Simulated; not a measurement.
**BeBi3: geometry relaxation (part 1 of 2)**

System: BeBi3 (P6₃/mmc, 8 atoms in the cell).
Method: DFT PBE, scalar-relativistic, plane waves, PAW, no spin polarisation.

The structure was made by swapping elements on the sites of another compound; it need not be a known phase. It belongs to a series of runs on one base structure; here: Na3As type (P6_3/mmc, No. 194). Figures and captions count atoms from 1; the log counts them from 0 in places.

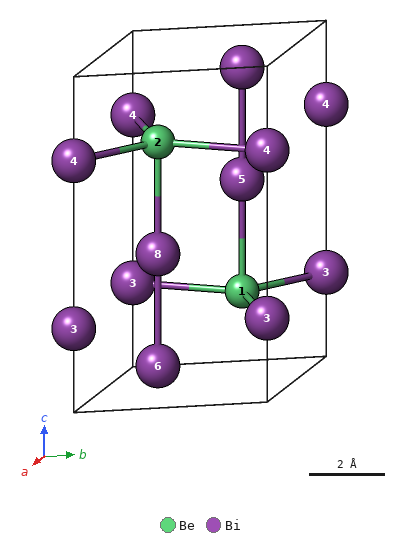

**Figure 1.** The input geometry (ball-and-stick view of the cell of the calculation, seen slightly off an axis; atoms are numbered from 1 in the order of the input).

### Input
```yaml
crystal:
  lattice:
    - [5.345759742, 0.0, 0.0]
    - [-2.672879871, 4.6295637391, 0.0]
    - [0.0, 0.0, 9.3391742674]
  atoms:
    - { symbol: Be, position: [0.3333333333, 0.6666666667, 0.25] }
    - { symbol: Be, position: [0.6666666667, 0.3333333333, 0.75] }
    - { symbol: Bi, position: [0.0, 0.0, 0.25] }
    - { symbol: Bi, position: [0.0, 0.0, 0.75] }
    - { symbol: Bi, position: [0.3333333333, 0.6666666667, 0.5833] }
    - { symbol: Bi, position: [0.6666666667, 0.3333333333, 0.0833] }
    - { symbol: Bi, position: [0.3333333333, 0.6666666667, 0.9167] }
    - { symbol: Bi, position: [0.6666666667, 0.3333333333, 0.4167] }
basis:
  ecutwfc: 420
kpoints:
  mp_grid: { grid: [6, 6, 2] }
hamiltonian:
  xc: pbe
scf:
  occupations: { method: gaussian, width: 0.1 }
  lower_state_search: "off"
output:
  forces: true
  stress: true
  eigenvalues: true
relax:
  adjacent_minimum: "off"
  f_tol: 0.04
  max_steps: 70
  cell: { stress_tol: 0.4 }
```

Command:
```bash
dft run input.yaml --threads 1 --pin off --max-ram 2560MiB --backend cpu --events-out ev --progress --plain --runs-dir out
```

### Log
```
Engine: dft, x86_64-unknown-linux-gnu
Pseudopotentials: kind: paw
Pseudopotential: Be, paw, valence charge 2, recommended cutoff 420 eV (normal), Be.paw
Pseudopotential: Bi, paw, valence charge 15, recommended cutoff 420 eV (normal), Bi.paw
Functional definition: PBE
  parameter kappa = 0.804
  parameter beta = 0.06672455060314922
  exchange = pbe_x(kappa = kappa, mu = beta*pi^2/3)
  correlation = pbe_c(beta = beta)
Crystal: 8 atoms, lattice volume = 231.131 Å³
Basis set: ecut = 420 eV, 4465 PW (Γ), exchange–correlation on 72×72×128 points (8 copies of the dense FFT grid, shifted against one another)
Bands: 57, of which v1, the nominal top of the filled ones, is band 47 counted from 1 (46 counted from 0)
Symmetry: 24 space group operations
Space group: P63/mmc (ITA 194), of the structure as read, at distance tolerance 6.1e-5 Å
k-points: 14 of 72
Non-local potential: Be, projectors of the file, l = 0: 2, l = 1: 2, l = 2: 1
Non-local potential: Bi, projectors of the file, l = 0: 2, l = 1: 2, l = 2: 2, l = 3: 2
PAW form: soft (Blöchl's): semilocal exchange-correlation on the pseudo side does not see the compensation charge
PAW one-centre angular grid: Be, 110 points (default); XC on 64 Gauss nodes
PAW one-centre angular grid: Bi, 590 points (default); XC on 64 Gauss nodes
Initial density: superposition of atomic densities (neutral atoms: chi_scale 0, normalization atom), corrected by the library's trained network
Initial wavefunctions: pseudopotential atomic-orbital guess
Functional: x = pbe(κ = 0.804, μ = 0.2195149727645171), c = pbe(β = 0.06672455060314922)
SCF iter   1: F=—  HF=-74560.535598 eV  |F-HF|=—  |Δ(HF+E_count)|=         —  Δρ=1.52e-3  dr2=7.86e-3  ethr=1.77e-3  ⟨swp⟩=7.9  Hψ=3600  notcnv=0
preconditioner: auto → Kerker (q_TF=auto, 2.348 Å⁻¹)  [metal: Δε(μ)=0.021 eV  Ē_g=18.537 eV  σ=0.100 eV  W_gap=0.12  n_scr=36 (ndim 8)  ℏωp=23.7 eV  f_vac=0.000  D(μ)=7.95/eV (n_scr^D=66)]
SCF iter   2: F=—  HF=-74560.533154 eV  |F-HF|=—  |Δ(HF+E_count)|=   2.44e-3  Δρ=8.89e-4  dr2=2.51e-3  ethr=8.36e-6  ⟨swp⟩=2.1  Hψ=1540  notcnv=0
SCF iter   3: F=—  HF=-74560.533269 eV  |F-HF|=—  |Δ(HF+E_count)|=   1.15e-4  Δρ=2.85e-4  dr2=2.98e-4  ethr=2.67e-6  ⟨swp⟩=2.0  Hψ=911  notcnv=0
SCF iter   4: F=—  HF=-74560.533228 eV  |F-HF|=—  |Δ(HF+E_count)|=   4.12e-5  Δρ=8.62e-5  dr2=2.92e-5  ethr=3.17e-7  ⟨swp⟩=2.1  Hψ=1045  notcnv=0
SCF iter   5: F=—  HF=-74560.533488 eV  |F-HF|=—  |Δ(HF+E_count)|=   2.60e-4  Δρ=2.87e-5  dr2=3.25e-6  ethr=3.11e-8  ⟨swp⟩=2.9  Hψ=1388  notcnv=0
SCF iter   6: F=-74560.533487 eV  HF=-74560.533487 eV  |F-HF|=1.57e-8  |Δ(HF+E_count)|=   1.32e-7  Δρ=4.60e-6  dr2=5.48e-8  ethr=1.06e-10  ⟨swp⟩=8.8  Hψ=4366  notcnv=0
SCF 1 converged in 6 iterations: F = -74560.533487 eV  dr2 = 5.48e-8
  greatest PAW one-centre occupation: 0.988 electrons in one spin orbital (limit 2), on the Bi atom at site 6 (counted from 0), in its partial waves of l = 2
relax step   1: F+E_penalty+E_count = -74560.53348741 eV  Δ(F+E_penalty+E_count) = +0.000e0 eV  max|allowed force component| = 8.207e-1 eV/Å  Δτ_max = 0.0000 Å  P = -1.884 GPa  Ω = 231.131 Å³  (6 SCF iters, dr2 threshold 1.00e-7 eV, accepted)
Crystal: 8 atoms, lattice volume = 210.764 Å³
Basis set: ecut = 420 eV, 4177 PW (Γ), exchange–correlation on 72×72×128 points (8 copies of the dense FFT grid, shifted against one another)
Initial density: handed on by an earlier stage of this run
Initial wavefunctions: those handed on with the density
iter 1 solved again at ethr=9.96e-5 eV; its pass at ethr=3.10e-3 eV (dr2=9.37e-2 eV) is discarded
SCF iter   1: F=—  HF=-74561.069322 eV  |F-HF|=—  |Δ(HF+E_count)|=         —  Δρ=5.37e-3  dr2=9.60e-2  ethr=9.96e-5  ⟨swp⟩=1.2  Hψ=4571  notcnv=0
preconditioner: auto → Kerker (q_TF=auto, 2.385 Å⁻¹)  [metal: Δε(μ)=0.010 eV  Ē_g=18.760 eV  σ=0.100 eV  W_gap=0.05  n_scr=36 (ndim 8)  ℏωp=24.8 eV  f_vac=0.000  D(μ)=5.32/eV (n_scr^D=36)]
SCF iter   2: F=—  HF=-74561.057684 eV  |F-HF|=—  |Δ(HF+E_count)|=   1.16e-2  Δρ=3.39e-3  dr2=3.67e-2  ethr=9.96e-5  ⟨swp⟩=1.4  Hψ=804  notcnv=0
SCF iter   3: F=—  HF=-74561.052118 eV  |F-HF|=—  |Δ(HF+E_count)|=   5.57e-3  Δρ=5.30e-4  dr2=9.85e-4  ethr=3.90e-5  ⟨swp⟩=2.0  Hψ=945  notcnv=0
SCF iter   4: F=—  HF=-74561.052029 eV  |F-HF|=—  |Δ(HF+E_count)|=   8.88e-5  Δρ=1.55e-4  dr2=8.13e-5  ethr=1.05e-6  ⟨swp⟩=2.0  Hψ=954  notcnv=0
SCF iter   5: F=—  HF=-74561.052234 eV  |F-HF|=—  |Δ(HF+E_count)|=   2.04e-4  Δρ=3.80e-5  dr2=4.41e-6  ethr=8.65e-8  ⟨swp⟩=3.0  Hψ=1462  notcnv=0
SCF iter   6: F=-74561.052234 eV  HF=-74561.052234 eV  |F-HF|=5.96e-8  |Δ(HF+E_count)|=   5.24e-7  Δρ=1.23e-5  dr2=7.16e-7  ethr=8.51e-10  ⟨swp⟩=7.8  Hψ=3673  notcnv=0
SCF 2 converged in 6 iterations: F = -74561.052234 eV  dr2 = 7.16e-7
relax step   2: F+E_penalty+E_count = -74561.05223411 eV  Δ(F+E_penalty+E_count) = -5.187e-1 eV  max|allowed force component| = 1.570e-1 eV/Å  Δτ_max = 0.1949 Å  P = +2.074 GPa  Ω = 210.764 Å³  energy of the carried Pulay correction = +3.999e-3 eV  (6 SCF iters, dr2 threshold 8.00e-7 eV, accepted)
Crystal: 8 atoms, lattice volume = 217.830 Å³
Basis set: ecut = 420 eV, 4249 PW (Γ), exchange–correlation on 72×72×128 points (8 copies of the dense FFT grid, shifted against one another)
iter 1 solved again at ethr=1.93e-5 eV; its pass at ethr=3.10e-3 eV (dr2=1.82e-2 eV) is discarded
SCF iter   1: F=—  HF=-74561.217451 eV  |F-HF|=—  |Δ(HF+E_count)|=         —  Δρ=2.55e-3  dr2=1.84e-2  ethr=1.93e-5  ⟨swp⟩=1.9  Hψ=4550  notcnv=0
preconditioner: auto → Resta (q_TF=auto, 2.372 Å⁻¹)  ε∞=2.7  [insulator: Δε(μ)=0.152 eV  Ē_g=18.697 eV  σ=0.100 eV  W_gap=0.72  n_scr=36 (ndim 8)  ℏωp=24.4 eV  f_vac=0.000  D(μ)=3.13/eV (n_scr^D=22)  ε∞_Penn≈2.7]
SCF iter   2: F=—  HF=-74561.214534 eV  |F-HF|=—  |Δ(HF+E_count)|=   2.92e-3  Δρ=1.37e-3  dr2=3.99e-3  ethr=1.93e-5  ⟨swp⟩=2.0  Hψ=899  notcnv=0
SCF iter   3: F=—  HF=-74561.214155 eV  |F-HF|=—  |Δ(HF+E_count)|=   3.79e-4  Δρ=3.49e-4  dr2=3.34e-4  ethr=4.25e-6  ⟨swp⟩=1.6  Hψ=1019  notcnv=0
SCF iter   4: F=—  HF=-74561.214370 eV  |F-HF|=—  |Δ(HF+E_count)|=   2.15e-4  Δρ=5.68e-5  dr2=9.78e-6  ethr=3.56e-7  ⟨swp⟩=2.1  Hψ=1067  notcnv=0
SCF iter   5: F=-74561.214372 eV  HF=-74561.214372 eV  |F-HF|=1.69e-7  |Δ(HF+E_count)|=   1.35e-6  Δρ=1.75e-5  dr2=7.33e-7  ethr=8.51e-10  ⟨swp⟩=7.6  Hψ=3820  notcnv=0
SCF 3 converged in 5 iterations: F = -74561.214372 eV  dr2 = 7.33e-7
  greatest PAW one-centre occupation: 0.988 electrons in one spin orbital (limit 2), on the Bi atom at site 7 (counted from 0), in its partial waves of l = 2
relax step   3: F+E_penalty+E_count = -74561.21437171 eV  Δ(F+E_penalty+E_count) = -1.621e-1 eV  max|allowed force component| = 1.444e-1 eV/Å  Δτ_max = 0.0573 Å  P = +0.133 GPa  Ω = 217.830 Å³  energy of the carried Pulay correction = +2.570e-3 eV  (5 SCF iters, dr2 threshold 8.00e-7 eV, accepted)
Crystal: 8 atoms, lattice volume = 218.597 Å³
Basis set: ecut = 420 eV, 4235 PW (Γ), exchange–correlation on 72×72×128 points (8 copies of the dense FFT grid, shifted against one another)
iter 1 solved again at ethr=1.79e-4 eV; its pass at ethr=3.10e-3 eV (dr2=1.68e-1 eV) is discarded
SCF iter   1: F=—  HF=-74561.324785 eV  |F-HF|=—  |Δ(HF+E_count)|=         —  Δρ=6.65e-3  dr2=1.67e-1  ethr=1.79e-4  ⟨swp⟩=1.0  Hψ=4624  notcnv=0
preconditioner: auto → Kerker (q_TF=auto, 2.370 Å⁻¹)  [metal: Δε(μ)=0.036 eV  Ē_g=18.662 eV  σ=0.100 eV  W_gap=0.20  n_scr=42 (ndim 8)  ℏωp=24.3 eV  f_vac=0.000  D(μ)=3.16/eV (n_scr^D=22)]
SCF iter   2: F=—  HF=-74561.297291 eV  |F-HF|=—  |Δ(HF+E_count)|=   2.75e-2  Δρ=3.96e-3  dr2=5.70e-2  ethr=1.78e-4  ⟨swp⟩=1.5  Hψ=811  notcnv=0
SCF iter   3: F=—  HF=-74561.283888 eV  |F-HF|=—  |Δ(HF+E_count)|=   1.34e-2  Δρ=4.21e-4  dr2=4.42e-4  ethr=6.06e-5  ⟨swp⟩=2.0  Hψ=953  notcnv=0
SCF iter   4: F=—  HF=-74561.284020 eV  |F-HF|=—  |Δ(HF+E_count)|=   1.32e-4  Δρ=1.19e-4  dr2=4.04e-5  ethr=4.70e-7  ⟨swp⟩=2.4  Hψ=1226  notcnv=0
SCF iter   5: F=—  HF=-74561.284021 eV  |F-HF|=—  |Δ(HF+E_count)|=   1.16e-6  Δρ=2.99e-5  dr2=3.67e-6  ethr=4.30e-8  ⟨swp⟩=2.6  Hψ=1299  notcnv=0
SCF iter   6: F=-74561.284021 eV  HF=-74561.284021 eV  |F-HF|=2.26e-8  |Δ(HF+E_count)|=   9.05e-8  Δρ=6.76e-6  dr2=1.35e-7  ethr=8.51e-10  ⟨swp⟩=8.9  Hψ=3816  notcnv=0
SCF 4 converged in 6 iterations: F = -74561.284021 eV  dr2 = 1.35e-7
relax step   4: F+E_penalty+E_count = -74561.28402121 eV  Δ(F+E_penalty+E_count) = -6.965e-2 eV  max|allowed force component| = 2.255e-1 eV/Å  Δτ_max = 0.1157 Å  P = +0.691 GPa  Ω = 218.597 Å³  energy of the carried Pulay correction = +2.418e-3 eV  (6 SCF iters, dr2 threshold 8.00e-7 eV, accepted)
Crystal: 8 atoms, lattice volume = 219.972 Å³
Basis set: ecut = 420 eV, 4271 PW (Γ), exchange–correlation on 72×72×128 points (8 copies of the dense FFT grid, shifted against one another)
iter 1 solved again at ethr=4.99e-5 eV; its pass at ethr=3.10e-3 eV (dr2=4.69e-2 eV) is discarded
SCF iter   1: F=—  HF=-74561.331558 eV  |F-HF|=—  |Δ(HF+E_count)|=         —  Δρ=3.42e-3  dr2=4.71e-2  ethr=4.99e-5  ⟨swp⟩=1.6  Hψ=4402  notcnv=0
preconditioner: auto → Kerker (q_TF=auto, 2.368 Å⁻¹)  [metal: Δε(μ)=0.090 eV  Ē_g=18.697 eV  σ=0.100 eV  W_gap=0.43  n_scr=42 (ndim 8)  ℏωp=24.3 eV  f_vac=0.000  D(μ)=2.69/eV (n_scr^D=10)]
SCF iter   2: F=—  HF=-74561.323658 eV  |F-HF|=—  |Δ(HF+E_count)|=   7.90e-3  Δρ=2.00e-3  dr2=1.55e-2  ethr=4.99e-5  ⟨swp⟩=1.4  Hψ=809  notcnv=0
SCF iter   3: F=—  HF=-74561.319983 eV  |F-HF|=—  |Δ(HF+E_count)|=   3.68e-3  Δρ=2.48e-4  dr2=2.13e-4  ethr=1.65e-5  ⟨swp⟩=2.0  Hψ=950  notcnv=0
SCF iter   4: F=—  HF=-74561.320085 eV  |F-HF|=—  |Δ(HF+E_count)|=   1.02e-4  Δρ=7.34e-5  dr2=1.65e-5  ethr=2.26e-7  ⟨swp⟩=2.4  Hψ=1128  notcnv=0
SCF iter   5: F=—  HF=-74561.320084 eV  |F-HF|=—  |Δ(HF+E_count)|=   3.10e-7  Δρ=2.38e-5  dr2=2.45e-6  ethr=1.76e-8  ⟨swp⟩=2.1  Hψ=1146  notcnv=0
SCF iter   6: F=-74561.320084 eV  HF=-74561.320084 eV  |F-HF|=5.96e-8  |Δ(HF+E_count)|=   6.81e-9  Δρ=6.64e-6  dr2=2.17e-7  ethr=8.51e-10  ⟨swp⟩=8.1  Hψ=3728  notcnv=0
SCF 5 converged in 6 iterations: F = -74561.320084 eV  dr2 = 2.17e-7
relax step   5: F+E_penalty+E_count = -74561.32008440 eV  Δ(F+E_penalty+E_count) = -3.606e-2 eV  max|allowed force component| = 3.508e-2 eV/Å  Δτ_max = 0.0606 Å  P = -0.211 GPa  Ω = 219.972 Å³  energy of the carried Pulay correction = +2.146e-3 eV  (6 SCF iters, dr2 threshold 8.00e-7 eV, accepted)
Crystal: 8 atoms, lattice volume = 219.553 Å³
iter 1 solved again at ethr=9.13e-7 eV; its pass at ethr=3.10e-3 eV (dr2=8.58e-4 eV) is discarded
SCF iter   1: F=—  HF=-74561.322200 eV  |F-HF|=—  |Δ(HF+E_count)|=         —  Δρ=5.03e-4  dr2=9.86e-4  ethr=9.13e-7  ⟨swp⟩=3.1  Hψ=3786  notcnv=0
preconditioner: auto → Kerker (q_TF=auto, 2.369 Å⁻¹)  [metal: Δε(μ)=0.053 eV  Ē_g=18.679 eV  σ=0.100 eV  W_gap=0.29  n_scr=42 (ndim 8)  ℏωp=24.3 eV  f_vac=0.000  D(μ)=2.57/eV (n_scr^D=10)]
SCF iter   2: F=—  HF=-74561.322028 eV  |F-HF|=—  |Δ(HF+E_count)|=   1.72e-4  Δρ=2.95e-4  dr2=3.19e-4  ethr=9.13e-7  ⟨swp⟩=1.9  Hψ=841  notcnv=0
SCF iter   3: F=—  HF=-74561.322081 eV  |F-HF|=—  |Δ(HF+E_count)|=   5.27e-5  Δρ=3.88e-5  dr2=4.78e-6  ethr=3.39e-7  ⟨swp⟩=2.0  Hψ=944  notcnv=0
SCF iter   4: F=-74561.322080 eV  HF=-74561.322080 eV  |F-HF|=8.51e-8  |Δ(HF+E_count)|=   1.11e-6  Δρ=1.01e-5  dr2=2.91e-7  ethr=5.89e-10  ⟨swp⟩=7.9  Hψ=3805  notcnv=0
SCF 6 converged in 4 iterations: F = -74561.322080 eV  dr2 = 2.91e-7
relax step   6: F+E_penalty+E_count = -74561.32207989 eV  Δ(F+E_penalty+E_count) = -1.995e-3 eV  max|allowed force component| = 1.124e-3 eV/Å  Δτ_max = 0.0083 Å  P = -0.051 GPa  Ω = 219.553 Å³  energy of the carried Pulay correction = +2.229e-3 eV  (4 SCF iters, dr2 threshold 5.54e-7 eV, accepted)
Basis set: ecut = 420 eV, 4271 PW (Γ), exchange–correlation on 72×72×120 points (8 copies of the dense FFT grid, shifted against one another)
Initial wavefunctions: pseudopotential atomic-orbital guess (no wavefunctions were taken with the density)
iter 1 solved again at ethr=5.39e-7 eV; its pass at ethr=3.10e-3 eV (dr2=5.07e-4 eV) is discarded
SCF iter   1: F=—  HF=-74561.319821 eV  |F-HF|=—  |Δ(HF+E_count)|=         —  Δρ=7.65e-5  dr2=2.73e-6  ethr=5.39e-7  ⟨swp⟩=3.1  Hψ=5633  notcnv=0
preconditioner: auto → Kerker (q_TF=auto, 2.369 Å⁻¹)  [metal: Δε(μ)=0.056 eV  Ē_g=18.683 eV  σ=0.100 eV  W_gap=0.30  n_scr=42 (ndim 8)  ℏωp=24.3 eV  f_vac=0.000  D(μ)=2.60/eV (n_scr^D=10)]
SCF iter   2: F=—  HF=-74561.319984 eV  |F-HF|=—  |Δ(HF+E_count)|=   1.63e-4  Δρ=4.04e-5  dr2=7.06e-7  ethr=2.90e-9  ⟨swp⟩=2.3  Hψ=1487  notcnv=0
SCF iter   3: F=—  HF=-74561.319985 eV  |F-HF|=—  |Δ(HF+E_count)|=   7.53e-7  Δρ=4.17e-6  dr2=2.12e-8  ethr=7.51e-10  ⟨swp⟩=2.9  Hψ=1504  notcnv=0
SCF iter   4: F=-74561.319985 eV  HF=-74561.319985 eV  |F-HF|=2.33e-10  |Δ(HF+E_count)|=   9.78e-9  Δρ=8.72e-7  dr2=3.00e-9  ethr=5.45e-12  ⟨swp⟩=7.9  Hψ=3621  notcnv=0
SCF 7 converged in 4 iterations: F = -74561.319985 eV  dr2 = 3.00e-9
relax step   7: F+E_penalty+E_count = -74561.31998468 eV  Δ(F+E_penalty+E_count) = +2.095e-3 eV  max|allowed force component| = 1.208e-3 eV/Å  Δτ_max = 0.0000 Å  P = -0.052 GPa  Ω = 219.553 Å³  stress off target by 6.91e-2 GPa  SCF on the basis re-selected at this cell (its energy is not comparable with the rows above)  (4 SCF iters)
```

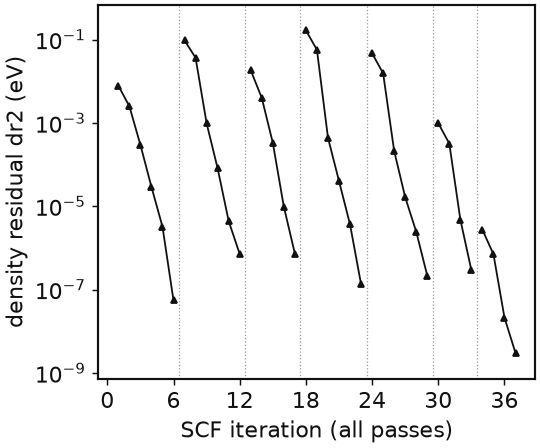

**Figure 2.** Convergence of the self-consistent field: density residual dr2 against the SCF iteration. The dotted lines part the SCF passes of the relaxation: geometry steps, rejected trials and re-solves on a re-selected basis. The 7 passes take 4 to 6 iterations each, 37 in all.

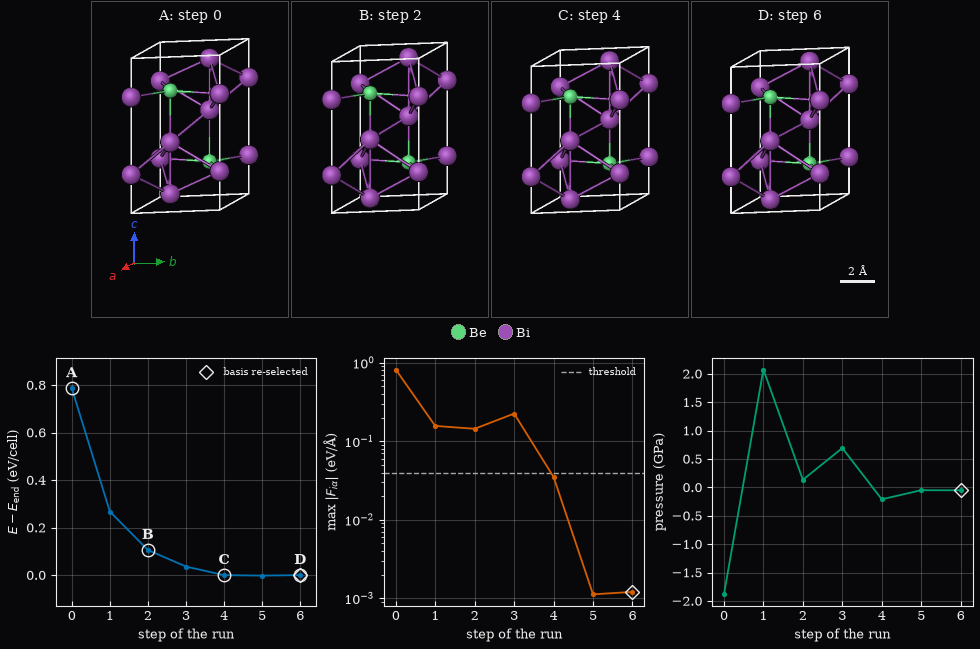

**Figure 3.** Frames of the relaxation (ball-and-stick view of the cell of the calculation, seen slightly off an axis) above the curves, on which the letters mark them (the first geometry is step 0 here and step 1 in the log).

Run time: the PBE cell relaxation behind this (8 atoms in its input) needed 76 s of wall time on one thread of Intel Xeon Platinum 8488C (Sapphire Rapids), with a peak memory of 0.56 GiB. The host was shared, and the program was a development build.
